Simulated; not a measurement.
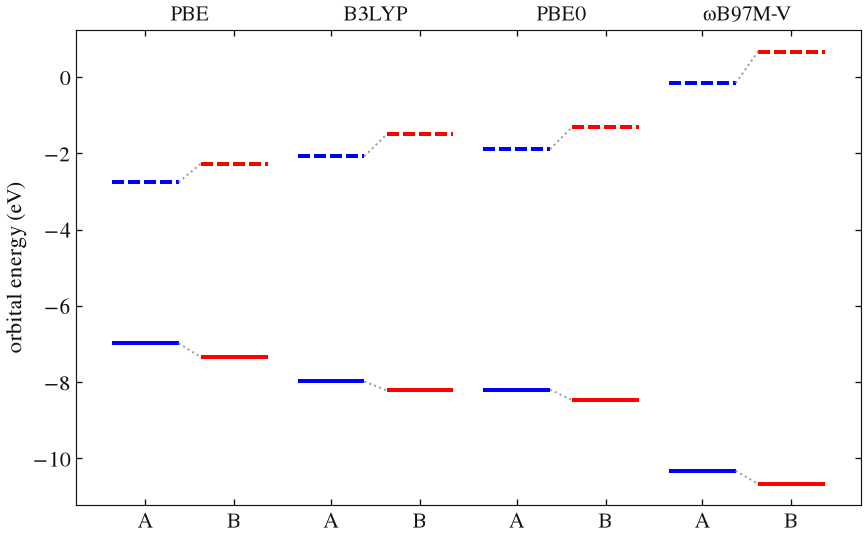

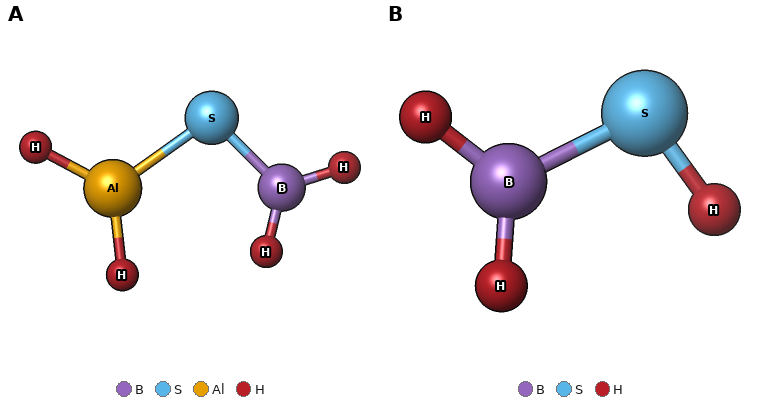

One change: A, AlBH₄S (SMILES B[S][AlH2]), becomes B, BH₃S (SMILES BS). AlH₂ on S is replaced by H. HOMO (solid) and LUMO (dashed) computed in def2-TZVPP at PBE0-D4/def2-TZVP geometries, both minima by their frequencies, gas phase. Empty levels above zero depend strongly on the basis.

Question: What does the change do to HOMO and LUMO?

Answer: PBE: the HOMO falls by 0.36 eV, the LUMO rises by 0.49 eV, and the separation goes from 4.22 to 5.07 eV. B3LYP: the HOMO falls by 0.23 eV, the LUMO rises by 0.57 eV, and the separation goes from 5.90 to 6.71 eV. PBE0: the HOMO falls by 0.28 eV, the LUMO rises by 0.58 eV, and the separation goes from 6.30 to 7.17 eV. ωB97M-V: the HOMO falls by 0.34 eV, the LUMO rises by 0.82 eV, and the separation goes from 10.16 to 11.33 eV.

Question: Do the functionals agree on the effect?

Answer: They agree on the direction for both levels; the HOMO shift lies between −0.36 and −0.23 eV and the LUMO shift between 0.49 and 0.82 eV, while the separations themselves differ by up to 6.3 eV between functionals.
